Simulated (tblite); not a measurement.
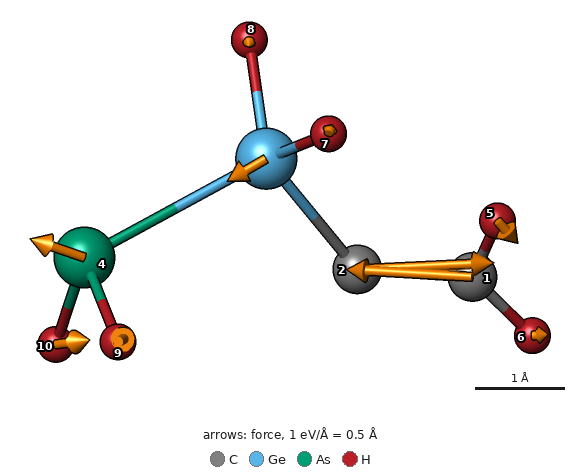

Starting geometry of C2H6AsGe (multiplicity 2) with the computed forces as orange arrows. The picture is a ball-and-stick view, seen at a tilt.

Computed with GFN2-xTB geometry optimisation, gas phase (tblite). 

Q: What follows when this structure is relaxed?

A: It isn't relaxed: the largest force vector, on a C atom, is 3.23 eV/Å. The final displacements follow the starting forces only in part (cosine between the two patterns 0.32). Over 147 geometry steps the energy falls by 25.5 kcal/mol. The largest move after the best rigid fit is that of an H atom, 2.26 Å. Largest moves by element: H 2.26 Å, C 1.13 Å, Ge 0.35 Å, As 0.17 Å. Some distances before and after: As–H 1.583 → 1.503 Å, C–C 1.361 → 1.297 Å, C–Ge 1.936 → 1.901 Å, Ge–H 1.539 → 1.515 Å. Bond angles that change, for instance: C–C–Ge 112.9° → 143.2°, Ge–As–H 107.3° → 91.0°, H–As–H 104.3° → 89.3°. Among other motions, groups turn about C–Ge by about 135°, As–Ge by about 25°. Cost: 0.61 s on 1 thread of Arm Neoverse V1 (shared host).
